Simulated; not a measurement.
## Ligand exchange: C5H7N + GeH2Cl2 → C4H4ClN + GeH2(CH3)Cl

Species: C5H7N (2-methyl-1H-pyrrole) `Cc1ccc[nH]1`, singlet; GeH2Cl2 `[Cl][GeH2][Cl]`, singlet; C4H4ClN `Clc1ccc[nH]1`, singlet; GeH2(CH3)Cl, singlet. The partners trade CH3 for Cl: C–CH3 and Ge–Cl bonds give way to C–Cl and Ge–CH3.

Shapes, held fixed at every level: PBE0-D4/def2-TZVP. Programs: an electronic-structure code. The zero-point and thermal change to 298 K, harmonic and unscaled (PBE0-D4/def2-TZVP), is -4.3 kJ/mol.

```tsv
level	kind	ΔH(298 K) (kJ/mol)	less CCSD(T)/def2-TZVPP	core time (sum over the molecules)
SPW92/def2-TZVPP	LDA	+98.4	-5.7	15 s
r2SCAN-D4/def2-TZVPP	meta-GGA	+105.5	+1.4	58 s
BHLYP-D4/def2-TZVPP	global hybrid	+113.9	+9.8	36 s
PBE0-D4/def2-TZVPP	global hybrid	+105.4	+1.3	35 s
wB97M-V/def2-TZVPP	range-separated hybrid	+106.4	+2.3	2.1 min
MP2/def2-SVP	perturbation theory	+114.4	+10.3	–
CCSD(T)/def2-TZVPP	coupled cluster or CI	+104.1	0.0	27 min
```

The highest level, CCSD(T)/def2-TZVPP, gives ΔH(298 K) = +104.1 kJ/mol; the levels span +98.4 to +114.4. The column of differences is taken from that level and isn't an error. No measured value is set beside it here. Relativity is left out for Ge unless named. Correlated rows may include outer-core shells of Ge, which these sets cover unevenly. Core time is wall time times threads, on shared x86 and Arm servers, and rough.

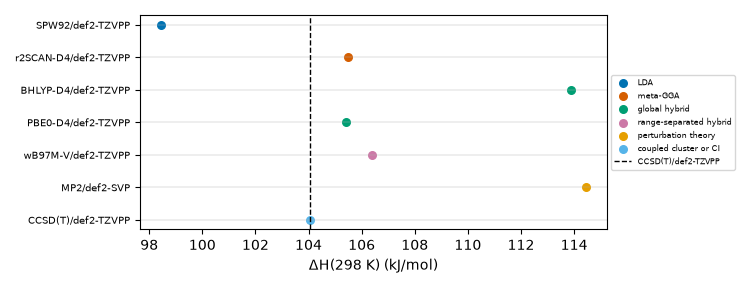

The values of the table, level by level.

Cost: 32 timed runs behind this (inputs of 5 to 13 atoms) took 0.96 s to 3.1 min of wall time each (median 3.9 s), on 2 to 4 threads of Intel Xeon 6975P-C (where recorded). Among them: PBE0-D4/def2-TZVPP single point (4 runs), 2.1 to 3.8 s each; CCSD(T)/def2-TZVPP single point (4 runs), 11 s to 3.1 min each. Each time covers all that its run computed. Some hosts were shared, so the times are rough. The program was a development build.
